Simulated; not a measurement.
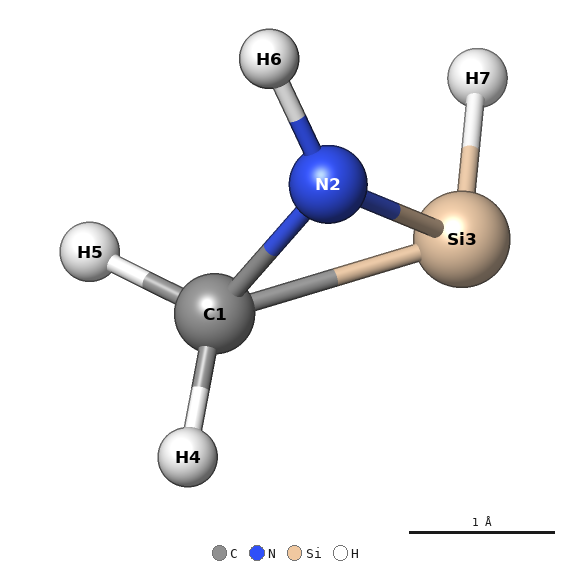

The atoms are numbered. The species is neutral and a spin doublet. Computed geometry: PBE0-D4/def2-TZVP optimisation. No frequency run is at hand to confirm it as a minimum.

Give these bond angles: N2–C1–Si3, N2–C1–H4, N2–C1–H5, Si3–C1–H4, Si3–C1–H5, H4–C1–H5, C1–N2–Si3, C1–N2–H6, Si3–N2–H6, C1–Si3–N2, C1–Si3–H7, N2–Si3–H7.

```
    angle  degrees
N2–C1–Si3     60.6
 N2–C1–H4    115.2
 N2–C1–H5    117.3
Si3–C1–H4    120.9
Si3–C1–H5    119.3
 H4–C1–H5    113.3
C1–N2–Si3     70.8
 C1–N2–H6    119.2
Si3–N2–H6    131.1
C1–Si3–N2     48.6
C1–Si3–H7    117.3
N2–Si3–H7    114.6
```

Run time: the PBE0-D4/def2-TZVP relaxation behind this (7 atoms in its input) took 19 s of wall time on 2 threads of Intel Xeon 6975P-C. The host was shared, so the time is rough. The program was a development build.
